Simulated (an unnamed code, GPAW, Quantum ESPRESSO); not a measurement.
# Photoemission of NH bridging a bond of graphene in every 8 sites, part 2 of 8

Wanted: the XPS lines and the band structure of NH bridging a bond of graphene in every 8 sites.

unnamed code, Quantum ESPRESSO 7.5 and GPAW 26.7.0; DFT, PBEsol, plane-wave PAW, default files, scalar-relativistic (the session's first sound run).

So far, work function, upper face (eV): step 2 (the plain sheet) 4.34.

## (3) Relaxation

System of this step: HC8N. The cell holds 10 atoms: 1 H, 1 N and 8 C. Cell: a = 4.934 Å, b = 4.934 Å, c = 16.374 Å, α = 90.0°, β = 90.0°, γ = 120.0°. It derives from C. How the cell was made: modified sheet; group set over a bond; group: NH. Vacuum lies along c.

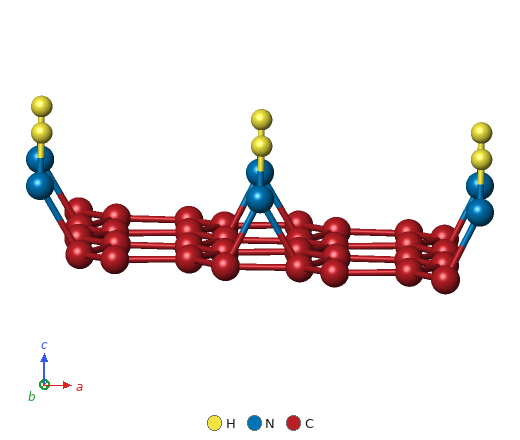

The cell of this step (hydrogen yellow, nitrogen blue, carbon red). 2×2×1 cells are drawn. Some periodic images of atoms are drawn too.

The cut or typed positions aren't at rest, and spectra shift with geometry, so the relaxation comes first. A dipole correction cancels the field between unlike faces.

input.yaml reads:

```yaml
crystal:
  lattice:
    - [4.934, 0.0, 0.0]
    - [-2.467, 4.2729693423, 0.0]
    - [0.0, 0.0, 16.3742175705]
  atoms:
    - { symbol: H, position: [0.999499769, 0.254241864, 0.572498657], spin: 0.3 }
    - { symbol: "N", position: [0.992101067, 0.243924398, 0.509558733], spin: 0.3 }
    - { symbol: C, position: [0.339467437, 0.671203512, 0.43148817], spin: 0.3 }
    - { symbol: C, position: [0.168026535, 0.836891934, 0.43107901] }
    - { symbol: C, position: [0.671282039, 0.338588875, 0.430105971], spin: 0.3 }
    - { symbol: C, position: [0.830994335, 0.666952076, 0.430098159], spin: 0.3 }
    - { symbol: C, position: [0.331425725, 0.167999174, 0.429308846], spin: 0.3 }
    - { symbol: C, position: [0.83568278, 0.171524096, 0.429010528], spin: 0.3 }
    - { symbol: C, position: [0.668656314, 0.833960781, 0.428856614], spin: 0.3 }
    - { symbol: C, position: [0.172986408, 0.339569598, 0.427501343], spin: 0.3 }
magnetization:
  spin_polarized: true
kpoints:
  mp_grid: { grid: [6, 6, 1] }
scf:
  occupations: { method: fermi_dirac, width: 0.03 }
  n_extra_bands: 10
hamiltonian:
  xc: pbesol
  pseudopotentials: { kind: paw }
output:
  forces: true
  write_potential: true
  volumetric_format: []
efield:
  axis: 3
  dipole_correction: true
relax:
  f_tol: 0.03
  max_steps: 45
```

On the command line:

```bash
> dft run input.yaml --threads 8 --pin off --max-ram 22528MiB --backend cpu --events-out ev --progress --plain --runs-dir out
```

Numbers of over 12 decimals in the logs are rounded to 6 here.

The program printed:

```text
Warning: the band count 29 (scf.n_extra_bands) hosts the net moment |M| = 2.7000 μB (N_el = 38) but caps the reachable moment at 2·n_bands − N_el = 20.0000 μB, below the 31 bands that the automatic rule leaves for it — a moment growing past the seed, or the majority channel's smearing tail, pins there with fewer empty majority states than that count leaves; raise or omit scf.n_extra_bands unless the cap is intended
[...]
Crystal: 10 atoms, lattice volume = 345.215 Å³
Basis set: ecut = 420 eV, 6745 PW (Γ), exchange–correlation on 72×72×240 points (8 copies of the dense FFT grid, shifted against one another)
Bands: 29, of which v1, the nominal top of the filled ones, is band 19 counted from 1 (18 counted from 0)
Symmetry: 1 space group operations
k-points: 20 of 36 (time reversal used)
[...]
Starting moments: Σ|m| = 2.7 μB on 9 of 10 sites
[...]
SCF iter   1: F=—  HF=-2367.702624 eV  |F-HF|=—  |Δ(HF+E_count)|=         —  Δρ=3.90e-2 (↑2.87e-2 ↓3.90e-2)  dr2=1.35e1  dr2_m=4.16e-1  M=0.047 μB ∫|m|=0.165 μB  β_m=0.30  ethr=3.10e-3  p=0.000 e·Å  D=2.55e-8 V/Å  ΔV_dip=-0.00 eV  dr2_dipole=3.65e-3  V_vac-E_F(+/−)=8.16/8.16 eV  ⟨swp⟩=9.9  Hψ=7227  notcnv=0
efield: sawtooth ramp at fractional position 0.9500 (placed from the atoms, in the widest stretch of the axis that holds none; the zero of the levels goes with the place), width 0.1000; the density the first Hamiltonian is built on has a dipole p = 0.000 e·Å; the dipole correction subtracts the counter field D = 2.55e-8 V/Å, which shifts the + side's vacuum level by -0.00 eV against the − side's; the planar-averaged density in the ramp window peaks in size at 6.6e-7 e/Å³
[...]
spin=Collinear: LDOS preconditioning applied to the charge; magnetization (m = ρ↑ − ρ↓) channel mixes plain (no charge-response kernel on spin).
SCF iter   2: F=—  HF=-2364.416451 eV  |F-HF|=—  |Δ(HF+E_count)|=    3.29e0  Δρ=2.44e-2 (↑1.74e-2 ↓2.44e-2)  dr2=4.72e0  dr2_m=2.16e-1  M=0.004 μB ∫|m|=0.119 μB  β_m=0.30  ethr=3.10e-3  p=0.076 e·Å  D=3.96e-2 V/Å  ΔV_dip=-0.65 eV  dr2_dipole=3.60e-4  V_vac-E_F(+/−)=5.90/6.55 eV  ⟨swp⟩=3.0  Hψ=2576  notcnv=0  defer=200  κ⁻¹=1.0e0(r=1)
[...]
spin=Collinear: Resta preconditioning applied to the charge; magnetization (m = ρ↑ − ρ↓) channel mixes plain (no charge-response kernel on spin).
SCF iter   3: F=—  HF=-2362.834128 eV  |F-HF|=—  |Δ(HF+E_count)|=    1.58e0  Δρ=7.36e-3 (↑6.89e-3 ↓7.36e-3)  dr2=1.09e-1  dr2_m=1.06e-1  M=0.001 μB ∫|m|=0.098 μB  β_m=0.30  ethr=3.10e-3  p=0.164 e·Å  D=8.60e-2 V/Å  ΔV_dip=-1.41 eV  dr2_dipole=4.30e-3  V_vac-E_F(+/−)=2.91/4.32 eV  ⟨swp⟩=6.3  Hψ=3704  notcnv=0  defer=131  κ⁻¹=5.2e-3(r=2)
[...]
SCF iter   7: F=—  HF=-2362.929100 eV  |F-HF|=—  |Δ(HF+E_count)|=   5.87e-3  Δρ=1.49e-3 (↑1.46e-3 ↓1.49e-3)  dr2=1.30e-4  dr2_m=6.85e-3  M=0.000 μB ∫|m|=0.049 μB  β_m=0.30  ethr=1.64e-6  p=0.123 e·Å  D=6.44e-2 V/Å  ΔV_dip=-1.05 eV  dr2_dipole=2.16e-6  V_vac-E_F(+/−)=3.00/4.06 eV  ⟨swp⟩=3.5  Hψ=2173  notcnv=0  defer=113
[...]
spin-set hold released at iteration 7 (site moments contracting): the magnetisation degrees of freedom join the quasi-Newton model from the next iteration; the mixer history was flushed
SCF iter   8: F=—  HF=-2362.931908 eV  |F-HF|=—  |Δ(HF+E_count)|=   2.81e-3  Δρ=1.06e-3 (↑1.05e-3 ↓1.06e-3)  dr2=4.63e-5  dr2_m=3.50e-3  M=0.000 μB ∫|m|=0.042 μB  β_m=0.30  ethr=3.42e-7  p=0.123 e·Å  D=6.47e-2 V/Å  ΔV_dip=-1.06 eV  dr2_dipole=6.23e-7  V_vac-E_F(+/−)=3.00/4.06 eV  ⟨swp⟩=2.0  Hψ=1810  notcnv=0  defer=113  κ⁻¹=1.0e0(r=1)
density mixer auto → broyden: gapped, with many states about μ (density of states about μ 0.39 of a free-electron gas's, 50 screened modes)
SCF iter   9: F=—  HF=-2362.934910 eV  |F-HF|=—  |Δ(HF+E_count)|=   3.00e-3  Δρ=1.37e-4 (↑1.28e-4 ↓1.37e-4)  dr2=9.90e-6  dr2_m=5.39e-5  M=-0.000 μB ∫|m|=0.024 μB  β_m=0.30  ethr=5.92e-8  p=0.125 e·Å  D=6.54e-2 V/Å  ΔV_dip=-1.07 eV  dr2_dipole=6.77e-7  V_vac-E_F(+/−)=2.98/4.05 eV  ⟨swp⟩=12.1  Hψ=10478  notcnv=0  κ⁻¹=1.2e-3(r=2)
[...]
SCF iter  16: F=-2362.934999 eV  HF=-2362.934999 eV  |F-HF|=4.29e-9  |Δ(HF+E_count)|=   1.18e-8  Δρ=1.11e-6 (↑1.11e-6 ↓1.02e-6)  dr2=3.85e-10  dr2_m=3.49e-9  M=-0.000 μB ∫|m|=0.000 μB  ethr=1.01e-11  p=0.124 e·Å  D=6.51e-2 V/Å  ΔV_dip=-1.07 eV  dr2_dipole=1.38e-11  V_vac-E_F(+/−)=2.99/4.05 eV  ⟨swp⟩=8.0  Hψ=6405  notcnv=0
WARN: the starting moments were not kept: the SCF closed with an absolute magnetisation of 6.9e-5 μB, where they sum to 2.7 μB in size (9 sites). That is at most 0.1 of that sum. Measured as dr2_m measures the in/out step, that magnetisation stands 5.6e-10 eV from none, at or under the dr2_threshold of 2.3e-5 eV: it is no larger than a step whose dr2_m would equal this threshold. The system may hold no moment; this S [...]
SCF 1 converged in 16 iterations: F = -2362.934999 eV  dr2 = 3.85e-10
[...]
relax step   1: F+E_penalty+E_count = -2362.93499943 eV  Δ(F+E_penalty+E_count) = +0.000e0 eV  max|allowed force component| = 4.270e0 eV/Å  Δτ_max = 0.0000 Å  (16 SCF iters, dr2 threshold 2.25e-5 eV, accepted)
[...]
Starting moments: Σ|m| = 2.7 μB on 9 of 10 sites; this step starts from the density that it was given
[...]
iter 1 solved again at ethr=1.03e-3 eV; its pass at ethr=3.10e-3 eV (dr2=3.91e-1 eV) is discarded
SCF iter   1: F=—  HF=-2364.267047 eV  |F-HF|=—  |Δ(HF+E_count)|=         —  Δρ=8.06e-3 (↑7.43e-3 ↓8.06e-3)  dr2=3.91e-1  dr2_m=4.85e-3  M=-0.000 μB ∫|m|=0.048 μB  β_m=0.30  ethr=1.03e-3  p=0.124 e·Å  D=6.51e-2 V/Å  ΔV_dip=-1.07 eV  dr2_dipole=2.29e-4  V_vac-E_F(+/−)=3.18/4.24 eV  ⟨swp⟩=1.0  Hψ=7095  notcnv=0  defer=78
efield: sawtooth ramp at fractional position 0.9500 (handed on by an earlier solve), width 0.1000; the density the first Hamiltonian is built on has a dipole p = 0.124 e·Å; the dipole correction subtracts the counter field D = 6.51e-2 V/Å, which shifts the + side's vacuum level by -1.07 eV against the − side's; the planar-averaged density in the ramp window peaks in size at 6.1e-7 e/Å³
[...]
SCF iter   2: F=—  HF=-2364.190442 eV  |F-HF|=—  |Δ(HF+E_count)|=   7.66e-2  Δρ=5.32e-3 (↑4.88e-3 ↓5.32e-3)  dr2=1.42e-1  dr2_m=2.67e-3  M=-0.000 μB ∫|m|=0.036 μB  β_m=0.30  ethr=1.03e-3  p=0.128 e·Å  D=6.70e-2 V/Å  ΔV_dip=-1.10 eV  dr2_dipole=5.17e-9  V_vac-E_F(+/−)=3.21/4.31 eV  ⟨swp⟩=1.9  Hψ=1168  notcnv=0  defer=78  κ⁻¹=1.0e0(r=1)
[...]
SCF iter   2: F=—  HF=-2364.482231 eV  |F-HF|=—  |Δ(HF+E_count)|=   3.26e-2  Δρ=3.20e-3 (↑2.71e-3 ↓3.20e-3)  dr2=5.35e-2  dr2_m=1.31e-3  M=-0.000 μB ∫|m|=0.022 μB  β_m=0.30  ethr=4.13e-4  p=0.155 e·Å  D=8.14e-2 V/Å  ΔV_dip=-1.33 eV  dr2_dipole=6.24e-4  V_vac-E_F(+/−)=3.05/4.39 eV  ⟨swp⟩=3.1  Hψ=1865  notcnv=0  defer=118  κ⁻¹=1.0e0(r=1)
density mixer auto → broyden: gapped, where msr1 would fit the directions that read negative (density of states about μ 0.20 of a free-electron gas's, 50 screened modes)
SCF iter   3: F=—  HF=-2364.471921 eV  |F-HF|=—  |Δ(HF+E_count)|=   1.03e-2  Δρ=1.05e-3 (↑9.36e-4 ↓1.05e-3)  dr2=4.42e-3  dr2_m=2.87e-4  M=-0.000 μB ∫|m|=0.011 μB  β_m=0.30  ethr=1.41e-4  p=0.174 e·Å  D=9.11e-2 V/Å  ΔV_dip=-1.49 eV  dr2_dipole=3.34e-5  V_vac-E_F(+/−)=2.93/4.42 eV  ⟨swp⟩=2.7  Hψ=2128  notcnv=0  defer=126  κ⁻¹=2.7e-2(r=2)
[...]
SCF iter   8: F=-2364.472782 eV  HF=-2364.472782 eV  |F-HF|=9.06e-8  |Δ(HF+E_count)|=   3.75e-7  Δρ=4.24e-6 (↑4.14e-6 ↓4.24e-6)  dr2=9.58e-8  dr2_m=1.00e-8  M=-0.000 μB ∫|m|=0.000 μB  ethr=1.55e-9  p=0.170 e·Å  D=8.92e-2 V/Å  ΔV_dip=-1.46 eV  dr2_dipole=7.77e-12  V_vac-E_F(+/−)=2.96/4.42 eV  ⟨swp⟩=7.1  Hψ=7468  notcnv=0
[...]
SCF 3 converged in 8 iterations: F = -2364.472782 eV  dr2 = 9.58e-8
[...]
relax step   3: F+E_penalty+E_count = -2364.47278183 eV  Δ(F+E_penalty+E_count) = -3.095e-1 eV  max|allowed force component| = 7.031e-1 eV/Å  Δτ_max = 0.1018 Å  (8 SCF iters, dr2 threshold 1.00e-4 eV, accepted)
[... from here on, the SCF cycles and remarks between the steps are left out ...]
relax step   4: F+E_penalty+E_count = -2364.52630951 eV  Δ(F+E_penalty+E_count) = -5.353e-2 eV  max|allowed force component| = 7.729e-1 eV/Å  Δτ_max = 0.0591 Å  (8 SCF iters, dr2 threshold 4.14e-5 eV, accepted)
relax step   5: F+E_penalty+E_count = -2364.67697443 eV  Δ(F+E_penalty+E_count) = -1.507e-1 eV  max|allowed force component| = 2.486e0 eV/Å  Δτ_max = 0.1941 Å  (9 SCF iters, dr2 threshold 5.01e-5 eV, accepted)
relax step   6: F+E_penalty+E_count = -2364.87979331 eV  Δ(F+E_penalty+E_count) = -2.028e-1 eV  max|allowed force component| = 3.619e0 eV/Å  Δτ_max = 0.1920 Å  (7 SCF iters, dr2 threshold 1.00e-4 eV, accepted)
relax step   7: F+E_penalty+E_count = -2365.13369704 eV  Δ(F+E_penalty+E_count) = -2.539e-1 eV  max|allowed force component| = 2.551e0 eV/Å  Δτ_max = 0.2000 Å  (8 SCF iters, dr2 threshold 1.00e-4 eV, accepted)
relax step   8: F+E_penalty+E_count = -2365.29519289 eV  Δ(F+E_penalty+E_count) = -1.615e-1 eV  max|allowed force component| = 1.216e0 eV/Å  Δτ_max = 0.2000 Å  (7 SCF iters, dr2 threshold 1.00e-4 eV, accepted)
relax step   9: F+E_penalty+E_count = -2365.34365293 eV  Δ(F+E_penalty+E_count) = -4.846e-2 eV  max|allowed force component| = 3.403e-1 eV/Å  Δτ_max = 0.1638 Å  (8 SCF iters, dr2 threshold 1.00e-4 eV, accepted)
relax step  10: F+E_penalty+E_count = -2365.34860927 eV  Δ(F+E_penalty+E_count) = -4.956e-3 eV  max|allowed force component| = 3.795e-1 eV/Å  Δτ_max = 0.0404 Å  (8 SCF iters, dr2 threshold 9.08e-6 eV, accepted)
relax step  11: F+E_penalty+E_count = -2365.35853844 eV  Δ(F+E_penalty+E_count) = -9.929e-3 eV  max|allowed force component| = 1.613e-1 eV/Å  Δτ_max = 0.0400 Å  (9 SCF iters, dr2 threshold 1.13e-5 eV, accepted)
relax step  12: F+E_penalty+E_count = -2365.35962704 eV  Δ(F+E_penalty+E_count) = -1.089e-3 eV  max|allowed force component| = 2.279e-2 eV/Å  Δτ_max = 0.0070 Å  (7 SCF iters, dr2 threshold 4.69e-6 eV, accepted)
[...]
SCF iter   4: F=-2365.359627 eV  HF=-2365.359627 eV  |F-HF|=5.00e-11  |Δ(HF+E_count)|=  3.20e-10  Δρ=1.31e-7 (↑1.31e-7 ↓1.10e-7)  dr2=4.80e-11  dr2_m=3.48e-11  M=-0.000 μB ∫|m|=0.000 μB  ethr=1.00e-12  p=-0.022 e·Å  D=-1.16e-2 V/Å  ΔV_dip=0.19 eV  dr2_dipole=3.05e-14  V_vac-E_F(+/−)=4.49/4.30 eV  ⟨swp⟩=4.8  Hψ=5496  notcnv=0
[...]
SCF 13 converged in 4 iterations: F = -2365.359627 eV  dr2 = 4.80e-11
relax step  13: F+E_penalty+E_count = -2365.35962704 eV  Δ(F+E_penalty+E_count) = -1.564e-9 eV  max|allowed force component| = 2.276e-2 eV/Å  Δτ_max = 0.0000 Å  (4 SCF iters, accepted)
NSCF: frozen V_eff on 20 k-points
the band table was solved once a step of the walk had ended and its energy, with any forces and stress, was formed, with the checks that follow a solve (9437 applications of the Hamiltonian). They found nothing against the state; the energy, forces and stress were not computed again (output.eigenvalues in the input reference)
[...]
SCF converged after 4 iterations
Stability not checked: this state was not tested for a lower state beside it, because the mixer in use, unlike msr1, does not test its closes by its own steps (another_mixer; see scf.mixing.algorithm and scf.lower_state_search)
Magnetization: -0.0000 μB (19.0000 up, 19.0000 down)
Absolute magnetization: 0.0000 μB (∫|ρ↑−ρ↓|, with the PAW one-centre terms)
[...]
Per-site moments (μB) at R_I (Å): [(2.5889701530479194e-7, 0.426053), (-4.819219685153454e-7, 0.426053), (1.0974755396551478e-7, 0.568524), (-2.0893652359269334e-7, 0.585015), (-2.741640129471106e-7, 0.568454), (1.562136940721144e-7, 0.584977), (2.4367064441332637e-7, 0.568454), (5.3929195015553846e-8, 0.599791), (-1.0553616805462028e-7, 0.568524), (-3.5381792486929395e-8, 0.599781)]
Free energy (F): -2365.359627 eV
[...]
Internal energy: -2365.357790 eV  (E = F + TS)
E sigma→0 (E₀):  -2365.358708 eV
Entropy (-TS):   -0.001838 eV (-0.184 meV/atom)
Fermi energy:    -1.737304 eV
Dipole field:    D = -0.011592 V/Å  (p = -0.022115 e·Å, saw-weighted, corrected)
Work function:   Φ+ = 4.4934 eV   Φ− = 4.3036 eV
Levels:          The Fermi level and band energies are counted from a zero that moves with the ramp; work functions are not
[...]
--- Forces (eV/Å), atoms counted from 1 ---
  atom   1  H      0.00769046    -0.02276113    -0.00817951
  atom   2  N     -0.00639213     0.01829946     0.00399295
  atom   3  C     -0.00218760     0.00629538    -0.00209092
  atom   4  C      0.00635244    -0.01105269    -0.00535866
  atom   5  C      0.00412835     0.00368529    -0.01550915
  atom   6  C      0.00161321    -0.00301859     0.00442004
  atom   7  C      0.01171624    -0.00214797     0.00984480
  atom   8  C     -0.00220912     0.01271024     0.01162453
  atom   9  C     -0.01329092    -0.00310592     0.00548452
  atom  10  C     -0.00740973     0.00109523    -0.00422427
  max |Σ_I F_I| component: 1.12e-5 eV/Å
--- Band table (eV; the first three rows and the last of 40) ---
  k-point 0 ↑: bands = [... 15 lower, -5.2832, -4.2182, -3.7607, -2.7305, -1.2202, 0.6230, 1.7796, 2.0641, ... 6 higher]
  k-point 1 ↑: bands = [... 15 lower, -5.4068, -4.5288, -4.1206, -2.6789, -1.0540, 0.8989, 1.9885, 2.3557, ... 6 higher]
  k-point 2 ↑: bands = [... 15 lower, -6.3447, -5.0582, -4.2010, -2.6752, -0.9710, 1.6746, 2.5750, 3.0475, ... 6 higher]
  k-point 19 ↓: bands = [... 15 lower, -7.0166, -5.1824, -4.1797, -2.6669, -0.9797, 2.0892, 3.1971, 3.8891, ... 6 higher]
--- Relaxed structure (13 steps of the walk, 13 accepted, 0 SCFs on fresh bases) ---
  F+E_penalty+E_count = -2365.35962704 eV   max|allowed force component| = 2.276e-2 eV/Å
  atoms:
    - { symbol: H, position: [1.001154, 0.417838, 0.545853] }
    - { symbol: N, position: [1.000952, 0.224754, 0.521413] }
    - { symbol: C, position: [0.339337, 0.657799, 0.427620] }
    - { symbol: C, position: [0.167928, 0.819352, 0.428476] }
    - { symbol: C, position: [0.662639, 0.319444, 0.427657] }
    - { symbol: C, position: [0.834115, 0.652382, 0.428455] }
    - { symbol: C, position: [0.340234, 0.151159, 0.427640] }
    - { symbol: C, position: [0.826764, 0.148006, 0.442361] }
    - { symbol: C, position: [0.661779, 0.811830, 0.427625] }
    - { symbol: C, position: [0.175220, 0.322293, 0.442405] }
```

The job ended after 76 s (8 threads of Intel Xeon Platinum 8259CL at 2.50GHz (Skylake/Cascade Lake), shared host; peak memory 1.1 GiB; 9.3 min of CPU time).

The steps of the relaxation:

| step | energy less that of the first step (eV) | largest force component (eV/Å) |
| --- | --- | --- |
| 1 | 0.0000 | 4.2696 |
| 2 | -1.2283 | 2.4287 |
| 3 | -1.5378 | 0.7031 |
| 4 | -1.5913 | 0.7729 |
| 5 | -1.7420 | 2.4861 |
| 6 | -1.9448 | 3.6189 |
| 7 | -2.1987 | 2.5506 |
| 8 | -2.3602 | 1.2158 |
| 9 | -2.4087 | 0.3403 |
| 10 | -2.4136 | 0.3795 |
| 11 | -2.4235 | 0.1613 |
| 12 | -2.4246 | 0.0228 |
| 13 | -2.4246 | 0.0228 |

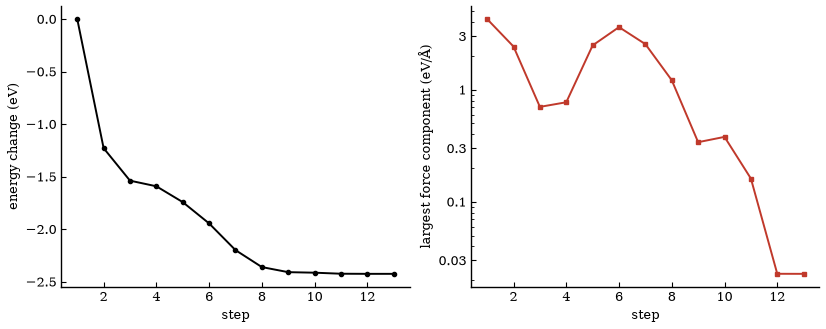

Energy and largest force along the relaxation.

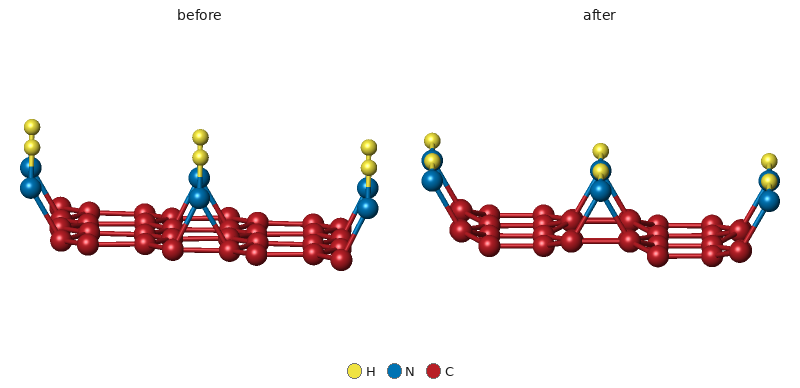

Before and after, at one scale.

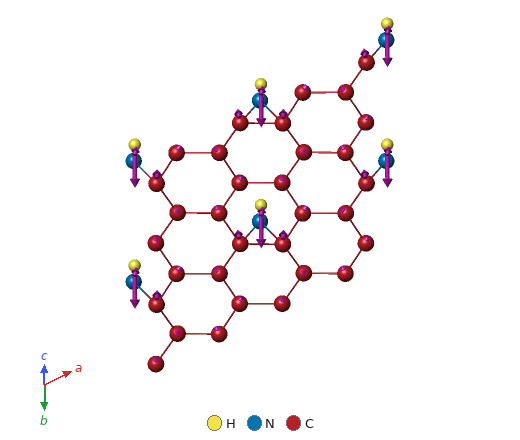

Displacements in the relaxation, exaggerated; the longest in the cell stands for 0.91 Å. 2×2×1 cells are drawn. Some periodic images of atoms are drawn too.

The atoms that moved most (Å):

| atom | dx | dy | dz | length |
| --- | --- | --- | --- | --- |
| H1 | -0.395 | 0.699 | -0.436 | 0.914 |
| C10 | 0.054 | -0.074 | 0.244 | 0.261 |
| C8 | 0.014 | -0.100 | 0.219 | 0.241 |
| N2 | 0.091 | -0.082 | 0.194 | 0.229 |
| C7 | 0.085 | -0.072 | -0.027 | 0.115 |
| C9 | 0.021 | -0.095 | -0.020 | 0.099 |
| C4 | 0.043 | -0.075 | -0.043 | 0.096 |
| C3 | 0.032 | -0.057 | -0.063 | 0.091 |

Numbers from this step:

```
free energy               : -2365.3596 eV
energy at zero smearing   : -2365.3587 eV
smearing term TS          : 0.001838 eV
Fermi energy              : -1.737 eV
symmetry operations       : 1
work function, upper face : 4.493 eV
work function, lower face : 4.304 eV
```

The relaxation ends 242 meV an atom lower, with a largest force component of 0.023 eV/Å. The starting moments have collapsed: the run ends non-magnetic.

(Continued in part 3 of 8.)

[Logs are printed without paths, hosts, clocks, repeated set-up lines and the standing remarks that a program may print on its own settings, such as how far it seeks lower states.]

[Hosts, paths, dates, database ids (printed as entryN), source tags and the programs' standing remarks are cut or masked in the printed files.]

[Maps of the electrostatic potential energy from the unnamed code leave out the sawtooth potential of an applied field or a dipole correction, so their vacuum need not be flat; work functions include it.]
